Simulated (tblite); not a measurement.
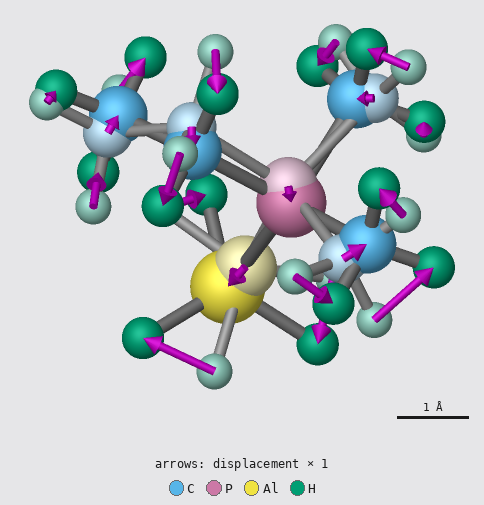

A relaxation of C$_{4}$H$_{14}$AlP. The starting structure is drawn faded, the final one solid; purple arrows show the displacements, at their true length. The two geometries are superimposed by the best rigid fit.

The picture is a ball-and-stick view, seen from a free direction.

All numbers below come from GFN2-xTB geometry optimisation, gas phase in tblite. 

Atoms of which element are displaced furthest, and by how much?

Answer. Hydrogen: up to 1.14 Å, against 0.42 Å for aluminium.

What happened in the run?

Answer. After 214 geometry steps the energy has fallen by 89.9 kJ/mol. The largest move after the best rigid fit is that of an H atom, 1.14 Å. By element the largest moves are H 1.14 Å, Al 0.42 Å, C 0.40 Å, P 0.23 Å. Among the contacts that change: Al–P 2.253 → 2.493 Å, Al–H 1.610 → 1.568 Å, C–H 1.131 → 1.089 Å, C–P 1.815 → 1.839 Å. Among the angles between lasting bonds that change: C–P–Al 113.9° → 130.9°, H–Al–H 106.1° → 119.3°, P–Al–H 110.1° → 98.5°. Among other motions, groups turn about Al–P by about 45°, C–P by about 40°, C–P by about 40°.

The GFN2-xTB geometry optimisation behind this (20 atoms in its input) took 1.4 s (wall time) on one thread of Intel Xeon 6975P-C, with a peak memory of 0.18 GiB. The host was shared with other jobs.
